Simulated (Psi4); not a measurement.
Single-point calculation of C₂H₆Ge

The run: single-point calculation of C₂H₆Ge. Method and program: HF/def2-SVPD, RHF (Psi4 1.11).

The geometry comes from this level: PBE0-D4/def2-TZVP.

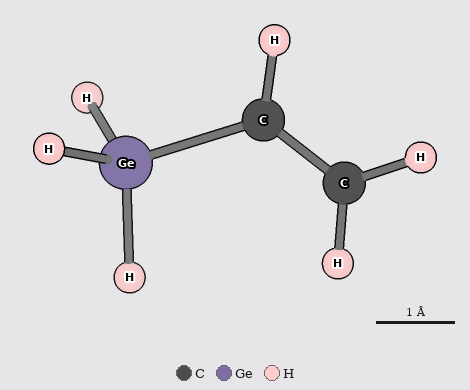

Figure 1. The input geometry (ball-and-stick view, seen at a tilt). Sticks mark near contacts. Bond lengths as drawn: C–C 1.33 Å, C–Ge 1.94 Å, C–H 1.09 Å and Ge–H 1.54 Å.

### The input (c2h6ge.py)
```python
import psi4

psi4.set_memory(1600000000)
psi4.set_num_threads(1)
psi4.core.set_output_file('output.dat', False)

mol = psi4.geometry("""
C     -0.771400     0.825400    -1.091100
C      0.063900     0.755000    -0.061900
Ge     0.543400    -0.913900     0.798700
H     -1.239200    -0.059100    -1.514400
H     -1.027000     1.772100    -1.559600
H      0.503100     1.673900     0.320600
H      2.061800    -1.150800     0.712600
H     -0.196900    -2.060900     0.091100
H      0.150900    -0.888300     2.286800
symmetry c1
""")

psi4.set_options({
    'basis': 'def2-SVPD',
    'reference': 'rhf',
    'scf_type': 'df',
    'diis_max_vecs': 4,
})

energy_value = psi4.energy("hf")
print('E =', round(energy_value, 9))
```

Machine: 1 thread of Intel Xeon (Granite Rapids), 12 GiB of memory available, shared host.

Launched with:
```bash
python c2h6ge.py
```

### Output
```
=> Loading Basis Set <=

    Name: DEF2-SVPD
    Role: ORBITAL
    Keyword: BASIS

         ---------------------------------------------------------
                                   SCF
                              RHF Reference
                        1 Threads,   1525 MiB Core
         ---------------------------------------------------------

  ==> Geometry <==

    Molecular point group: c1
    Full point group: C1

    Geometry (in Angstrom), charge = 0, multiplicity = 1:

       Center              X                  Y                   Z               Mass
    ------------   -----------------  -----------------  -----------------  -----------------
         C           -1.078546488152     1.299684238415    -1.529162927478    12.000000000000
         C           -0.243246488152     1.229284238415    -0.499962927478    12.000000000000
         GE           0.236253511848    -0.439615761585     0.360637072522    73.921177761000
         H           -1.546346488152     0.415184238415    -1.952462927478     1.007825032230
         H           -1.334146488152     2.246384238415    -1.997662927478     1.007825032230
         H            0.195953511848     2.148184238415    -0.117462927478     1.007825032230
         H            1.754653511848    -0.676515761585     0.274537072522     1.007825032230
         H           -0.504046488152    -1.586615761585    -0.346962927478     1.007825032230
         H           -0.156246488152    -0.414015761585     1.848737072522     1.007825032230

  Running in c1 symmetry.

  Rotational constants: A =      1.09656  B =      0.12758  C =      0.11934 [cm^-1]
  Rotational constants: A =  32874.10533  B =   3824.68346  C =   3577.59355 [MHz]
  Nuclear repulsion =  173.167985513141787

  Charge       = 0
  Multiplicity = 1
  Electrons    = 50
  Nalpha       = 25
  Nbeta        = 25

  ==> Algorithm <==

  SCF Algorithm Type is DF.
  DIIS enabled.
  MOM disabled.
  Fractional occupation disabled.
  Guess Type is SAD.
  Energy threshold   = 1.00e-06
  Density threshold  = 1.00e-06
  Integral threshold = 1.00e-12

  ==> Primary Basis <==

  Basis Set: DEF2-SVPD
    Blend: DEF2-SVPD
    Number of shells: 54
    Number of basis functions: 126
    Number of Cartesian functions: 134
    Spherical Harmonics?: true
    Max angular momentum: 2

   => Loading Basis Set <=

    Name: (DEF2-SVPD AUX)
    Role: JKFIT
    Keyword: DF_BASIS_SCF

  ==> Integral Setup <==

  DFHelper Memory: AOs need 0.068 GiB; user supplied 1.118 GiB.
  SCF_SUBTYPE=INCORE selected. In-core MEM_DF algorithm will be used.
  Using in-core AOs.

  ==> MemDFJK: Density-Fitted J/K Matrices <==

    J tasked:                   Yes
    K tasked:                   Yes
    wK tasked:                   No
    Memory [MiB]:              1144
    Algorithm:                 Core
    Schwarz Cutoff:           1E-12
    Mask sparsity (%):       0.8818
    Fitting Condition:        1E-10

   => Auxiliary Basis Set <=

  Basis Set: (DEF2-SVPD AUX)
    Blend: DEF2-UNIVERSAL-JKFIT
    Number of shells: 146
    Number of basis functions: 524
    Number of Cartesian functions: 669
    Spherical Harmonics?: true
    Max angular momentum: 5

  Minimum eigenvalue in the overlap matrix is 1.0624485958E-04.
  Reciprocal condition number of the overlap matrix is 1.2164156762E-05.
    Using symmetric orthogonalization.

  ==> Pre-Iterations <==

  SCF Guess: Superposition of Atomic Densities via on-the-fly atomic UHF (no occupation information).

   -------------------------
    Irrep   Nso     Nmo
   -------------------------
     A        126     126
   -------------------------
    Total     126     126
   -------------------------

  ==> Iterations <==

                           Total Energy        Delta E     RMS |[F,P]|

   @DF-RHF iter SAD: -2149.83087217054754   -2.14983e+03   0.00000e+00
   @DF-RHF iter   1: -2153.04798844394145   -3.21712e+00   1.73035e-02 DIIS/ADIIS
   @DF-RHF iter   2: -2153.67746281225300   -6.29474e-01   1.46959e-02 DIIS/ADIIS
   @DF-RHF iter   3: -2154.23711453973829   -5.59652e-01   7.36799e-04 DIIS/ADIIS
   @DF-RHF iter   4: -2154.24192733526161   -4.81280e-03   1.65505e-04 DIIS/ADIIS
   @DF-RHF iter   5: -2154.24235125143787   -4.23916e-04   5.60943e-05 DIIS
   @DF-RHF iter   6: -2154.24239850432605   -4.72529e-05   1.33341e-05 DIIS
   @DF-RHF iter   7: -2154.24240307194623   -4.56762e-06   7.06468e-06 DIIS
   @DF-RHF iter   8: -2154.24240366688718   -5.94941e-07   1.81347e-06 DIIS
   @DF-RHF iter   9: -2154.24240373360999   -6.67228e-08   7.41754e-07 DIIS
  Energy and wave function converged.

  ==> Post-Iterations <==

    Orbital Energies [Eh]
    ---------------------

    Doubly Occupied:

       1A   -405.194878     2A    -52.120267     3A    -46.221738
       4A    -46.221699     5A    -46.221476     6A    -11.247479
       7A    -11.235568     8A     -7.175818     9A     -5.154129
      10A     -5.153849    11A     -5.153660    12A     -1.628216
      13A     -1.628074    14A     -1.627999    15A     -1.624283
      16A     -1.623913    17A     -1.029472    18A     -0.791520
      19A     -0.709630    20A     -0.628101    21A     -0.568002
      22A     -0.474335    23A     -0.465462    24A     -0.440709
      25A     -0.381217

    Virtual:

      26A      0.082235    27A      0.109973    28A      0.122182
      29A      0.123942    30A      0.144158    31A      0.147633
      32A      0.157695    33A      0.189680    34A      0.210353
      35A      0.218068    36A      0.227366    37A      0.234829
      38A      0.253192    39A      0.273007    40A      0.287557
      41A      0.297703    42A      0.311080    43A      0.331318
      44A      0.337891    45A      0.347595    46A      0.348201
      47A      0.358582    48A      0.371539    49A      0.395742
      50A      0.398049    51A      0.410248    52A      0.418349
      53A      0.459284    54A      0.466411    55A      0.472357
      56A      0.488788    57A      0.497902    58A      0.509985
      59A      0.515469    60A      0.546449    61A      0.558680
      62A      0.562792    63A      0.579863    64A      0.580558
      65A      0.587743    66A      0.592788    67A      0.640221
      68A      0.644613    69A      0.657062    70A      0.697897
      71A      0.759330    72A      0.790422    73A      0.826796
      74A      0.857851    75A      0.892956    76A      0.907655
      77A      0.945546    78A      0.965949    79A      1.012166
      80A      1.050207    81A      1.061140    82A      1.156063
      83A      1.179931    84A      1.205033    85A      1.225182
      86A      1.233164    87A      1.295485    88A      1.321874
      89A      1.333153    90A      1.376956    91A      1.428999
      92A      1.455439    93A      1.599439    94A      1.723145
      95A      1.737770    96A      1.863761    97A      1.896200
      98A      1.973479    99A      1.989052   100A      2.024221
     101A      2.042548   102A      2.104881   103A      2.115806
     104A      2.150843   105A      2.169320   106A      2.179926
     107A      2.223125   108A      2.240122   109A      2.302905
     110A      2.321322   111A      2.393949   112A      2.416295
     113A      2.499086   114A      2.672506   115A      2.720039
     116A      2.767309   117A      2.827383   118A      3.026182
     119A      3.081630   120A      3.106751   121A      3.157775
     122A      3.176022   123A      3.208188   124A      3.290518
     125A      3.449089   126A      3.664393

    Final Occupation by Irrep:
              A
    DOCC [    25 ]
    NA   [    25 ]
    NB   [    25 ]

  @DF-RHF Final Energy: -2154.24240373360999

   => Energetics <=

    Nuclear Repulsion Energy =            173.1679855131417867
    One-Electron Energy =               -3345.3781194563075587
    Two-Electron Energy =                1017.9677302095557252
    Total Energy =                      -2154.2424037336099900

Computation Completed

Properties will be evaluated at   0.000000,   0.000000,   0.000000 [a0]

Properties computed using the SCF density matrix

 Multipole Moments:

 ------------------------------------------------------------------------------------
     Multipole            Electronic (a.u.)      Nuclear  (a.u.)        Total (a.u.)
 ------------------------------------------------------------------------------------

 L = 1.  Multiply by 2.5417464519 to convert [e a0] to [Debye]
 Dipole X            :          3.6215672           -3.7054211           -0.0838539
 Dipole Y            :         -5.9220325            6.1202785            0.1982460
 Dipole Z            :          5.3936634           -5.5286704           -0.1350070
 Magnitude           :                                                    0.2540863

 ------------------------------------------------------------------------------------

	total time  =          2 seconds =       0.03 minutes
```

### Standard output
```
E = -2154.242403734
```

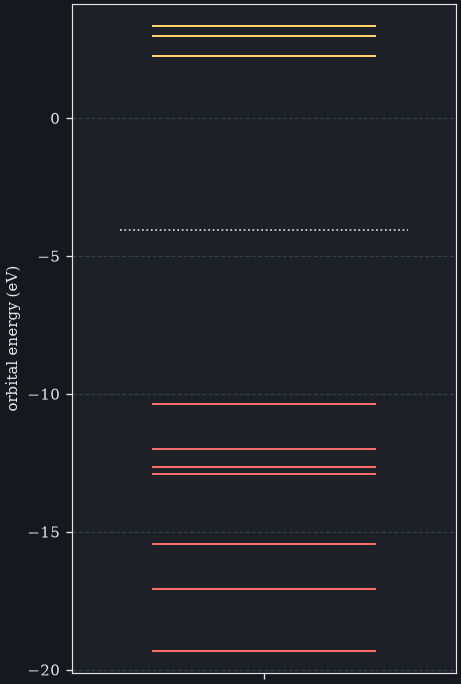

Figure 2. Orbital energies near the frontier; the dotted line parts filled from empty levels, and levels within 0.02 eV of each other stand side by side. Highest filled −10.37 eV, lowest empty 2.24 eV, 12.61 eV apart.

### Summary

```tsv
quantity	value
outcome	converged
total energy	−2154.242404 hartree
basis functions	126
HOMO	−10.37 eV
LUMO	2.24 eV
dipole moment	0.65 D
wall time	2.3 s
peak memory	0.27 GiB
```
